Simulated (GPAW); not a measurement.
# Run report: C₂OS, property calculation

C₂OS, SMILES O=C=C=S, computed with PBE/real-space grid, scalar-relativistic datasets (GPAW 26.7.0).

The run did not end well. The geometry comes from this level: GFN2-xTB.

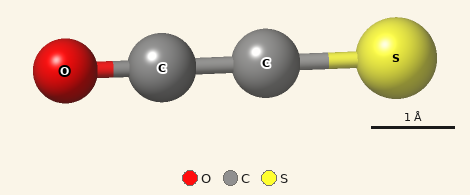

**Figure 1.** The structure (ball-and-stick view, seen at a tilt).

**Outcome**

| quantity | value |
| --- | --- |
| outcome | not converged |
| hardware | 1 thread of Arm Neoverse V1, 24 GiB of memory available, shared host |
| wall time | 3 min |
| peak memory | 0.63 GiB |

**Diagnosis**

The run did not converge. Its last values aren't those of a finished run.

**Input (sp.py)**
```python
import numpy as np
from ase import Atoms
from ase.units import Debye
from gpaw import GPAW

# Structure
system = Atoms(['O', 'C', 'C', 'S'],
    positions=[[  1.212700,  -0.650310,   1.327790],
               [  0.467620,  -0.254890,   0.510610],
               [ -0.336240,   0.180540,  -0.367210],
               [ -1.344080,   0.724660,  -1.471190]])
system.center(vacuum=4.5)

# DFT calculator
gpaw_calc = GPAW(mode='fd', h=0.18, xc='PBE', maxiter=150, txt='-')
system.calc = gpaw_calc

energy = system.get_potential_energy()
print(f'Energy = {energy:.5f} eV')
forces = system.get_forces()
print('Forces (eV/Ang)')
for symbol, f in zip(system.symbols, forces):
    print(f'{symbol:2} {f[0]:9.4f} {f[1]:9.4f} {f[2]:9.4f}')
dipole = system.get_dipole_moment() / Debye
print(f'Dipole                  {np.linalg.norm(dipole):.3f} D')
homo, lumo = gpaw_calc.get_homo_lumo()
print(f'HOMO: {homo:.3f} eV')
print(f'LUMO                    {lumo:.3f} eV')
print(f'Gap: {lumo - homo:.3f} eV')
```

Run as:
```bash
python sp.py
```

**Output**
```
__  _  _
 | _ |_)|_||  |
 |__||  | ||/\| - 26.7.0

units:  Angstrom and eV
cores:  1
OpenMP: False

Versions:
  Python: 3.12.14
  ASE:    3.29.0
  Numpy:  2.5.5
  Scipy:  1.18.1
  Libxc:  7.0.0

        _gpaw.cpython-312-aarch64-linux-gnu.so

Input parameters:
  mode=FD(),
  h=0.18,
  maxiter=150,
  xc=XC(name='PBE')

Diagonalizing LCAO Hamiltonian
Converting LCAO to fd mode
       .---------------------------.
      /|                           |
     / |                           |
    /  |                           |
   /   |                           |
  /    |                           |
 *     |                           |
 |     |                           |
 |     |                           |
 |     |           C O             |
 |     |         C                 |
 |     |       S                   |
 |     |                           |
 |     |                           |
 |     .---------------------------.
 |    /                           /
 |   /                           /
 |  /                           /
 | /                           /
 |/                           /
 *---------------------------*

Atoms  # Å, Bohr magnetons
|   | symbol |        x |        y |        z |    initial magnetic moments |
|---|--------|----------|----------|----------|-----------------------------|
| 0 |      O | 7.056780 | 4.500000 | 7.298980 | ( 0.0000,  0.0000,  0.0000) |
| 1 |      C | 6.311700 | 4.895420 | 6.481800 | ( 0.0000,  0.0000,  0.0000) |
| 2 |      C | 5.507840 | 5.330850 | 5.603980 | ( 0.0000,  0.0000,  0.0000) |
| 3 |      S | 4.500000 | 5.874970 | 4.500000 | ( 0.0000,  0.0000,  0.0000) |

Unit cell  # Å
| periodic |         x |         y |         z |   lengths |    angles |
|----------|-----------|-----------|-----------|-----------|-----------|
|       no | 11.556780 |  0.000000 |  0.000000 | 11.556780 | 90.000000 |
|       no |  0.000000 | 10.374970 |  0.000000 | 10.374970 | 90.000000 |
|       no |  0.000000 |  0.000000 | 11.798980 | 11.798980 | 90.000000 |

Number of symmetries: 1
Symmetry operations  # r_c * U_cc + t_c -> r_c
|   | kind |            matrix            |
|---|------|------------------------------|
| 0 |  E   |  1, 0, 0,  0, 1, 0,  0, 0, 1 |

BZ-sampling:
  Number of BZ points: 1
  Number of IBZ points: 1

  Monkhorst-Pack size: [1, 1, 1]
  Monkhorst-Pack shift: [0, 0, 0]

K-points  # in reciprocal-cell coordinates
|   |                                coordinates |     weight |
|---|--------------------------------------------|------------|
| 0 | (  0.00000000,   0.00000000,   0.00000000) | 1.00000000 |

Uniform wave function grid shape: (np.int64(63), np.int64(55), np.int64(63))
Spin-components: 1 (collinear spins)
Bands:           16
Projectors:      20
Spin-degeneracy: 2
Datatype:        float64

  Storage: CPU
  Wave functions: 27_941_760 bytes (27_941_760 per core)

Parallelization:
  kpt:    1
  domain: 1
  band:   1

Density:
  Valence electrons: 20.0
  Components: 1
  Grid points: [64 56 64]
  Charge: 0.0  # |e|

Potential:
  Grid points: [64 56 64]

species:
  O:
    name:    Oxygen
    Z:       8.0
    valence: 6
    core:    2
    charge:  0.0  # [|e|]
    file:    O.PBE.gz
    compensation charges:
      type: gauss
      rc: 0.21  # [Å]
      lmax: 2
    cutoffs:
      filter: 1.17  # [Å]
      core: 0.83  # [Å]
    projectors
    | kind |    occ | energy [eV] | rcut [Å] |
    |------|--------|-------------|----------|
    |   2s |  2.000 |     -23.961 |    0.688 |
    |   2p |  4.000 |      -9.029 |    0.598 |
    |    s |        |       3.251 |    0.688 |
    |    p |        |      18.182 |    0.598 |
    |    d |        |       0.000 |    0.619 |

    Using partial waves for O as LCAO basis

  C:
    name:    Carbon
    Z:       6.0
    valence: 4
    core:    2
    charge:  0.0  # [|e|]
    file:    C.PBE.gz
    compensation charges:
      type: gauss
      rc: 0.20  # [Å]
      lmax: 2
    cutoffs:
      filter: 1.14  # [Å]
      core: 1.14  # [Å]
    projectors
    | kind |    occ | energy [eV] | rcut [Å] |
    |------|--------|-------------|----------|
    |   2s |  2.000 |     -13.751 |    0.635 |
    |   2p |  2.000 |      -5.284 |    0.635 |
    |    s |        |      13.461 |    0.635 |
    |    p |        |      21.927 |    0.635 |
    |    d |        |       0.000 |    0.635 |

    Using partial waves for C as LCAO basis

  S:
    name:    Sulfur
    Z:       16.0
    valence: 6
    core:    10
    charge:  0.0  # [|e|]
    file:    S.PBE.gz
    compensation charges:
      type: gauss
      rc: 0.24  # [Å]
      lmax: 2
    cutoffs:
      filter: 1.77  # [Å]
      core: 1.66  # [Å]
    projectors
    | kind |    occ | energy [eV] | rcut [Å] |
    |------|--------|-------------|----------|
    |   3s |  2.000 |     -17.254 |    0.974 |
    |   3p |  4.000 |      -7.008 |    0.979 |
    |    s |        |       9.957 |    0.974 |
    |    p |        |      20.203 |    0.979 |
    |    d |        |       0.000 |    0.900 |

    Using partial waves for S as LCAO basis

Reference energy: -14953.728430  # eV

eigensolver:
  PPCG
  Converge bands: occupied
  niter=2

density mixing:
  MSR1-Mixer
  Pratt-step length: 0.05
  Maximum mixing coefficient: 0.75
  Old densities: 10
  SVD Regularization: 0.005
  Good broyden scale: 1.0
  Trust region scale: 1.0
  Backstep threshold: 4.0
  History deletion threshold: 6.0
  Fourier metric: weight=20.0, sigma=0.015

occupation numbers:
  # Zero width

FastPoissonSolver using
    Stencil: 6*3+1=19 point O(h^6) finite-difference Laplacian
    FFT axes: []
    FST axes: [np.int64(1), np.int64(0), np.int64(2)]

xc functional:
  name: PBE with 2 nearest neighbor stencil
interpolation: tri-quintic # 5. degree polynomial

Initialization done in: 1.559 s

convergence criteria:
- Maximum [total energy] change in last 3 cyles: 0.0005 eV / valence electron
- Maximum integral of absolute [dens]ity change: 0.0001 electrons / valence electron
- Maximum integral of absolute [eigenst]ate change: 4e-08 eV^2 / valence electron
maximum number of iterations: 150

SCF iterations
|iter     |     time |      energy | eigst |  dens |
|---------|----------|-------------|-------|-------|
|iter:   1| 00:00:03 |  -28.243644 | +1.20 |       |
|iter:   2| 00:00:04 |  -27.696753 | -0.06 | -0.76 |
|iter:   3| 00:00:05 |  -26.699199 | -0.05 | -0.81 |
|iter:   4| 00:00:06 |  -26.432402 | -0.27 | -0.88 |
|iter:   5| 00:00:07 |  -26.102185 | -0.81 | -0.95 |
|iter:   6| 00:00:08 |  -26.006093 | -1.07 | -1.10 |
|iter:   7| 00:00:10 |  -26.011025 | -2.11 | -1.16 |
|iter:   8| 00:00:11 |  -26.023204 | -2.21 | -1.19 |
|iter:   9| 00:00:12 |  -26.018534 | -2.83 | -1.16 |
|iter:  10| 00:00:13 |  -26.054400 | -2.61 | -1.16 |
[... 130 lines of further cycles ...]
|iter: 141| 00:02:47 |  -26.018451 | -3.52 | -1.20 |
|iter: 142| 00:02:48 |  -25.989065 | -3.15 | -1.18 |
|iter: 143| 00:02:49 |  -25.995615 | -4.10 | -1.20 |
|iter: 144| 00:02:50 |  -26.162478 | -2.22 | -1.20 |
|iter: 145| 00:02:51 |  -26.015056 | -2.12 | -1.08 |
|iter: 146| 00:02:53 |  -25.999411 | -2.66 | -1.18 |
|iter: 147| 00:02:54 |  -26.005528 | -3.67 | -1.20 |
|iter: 148| 00:02:55 |  -26.088506 | -2.44 | -1.19 |
|iter: 149| 00:02:56 |  -26.070471 | -1.82 | -1.13 |
|iter: 150| 00:02:57 |  -26.016078 | -1.95 | -1.14 |
gpaw.KohnShamConvergenceError
```
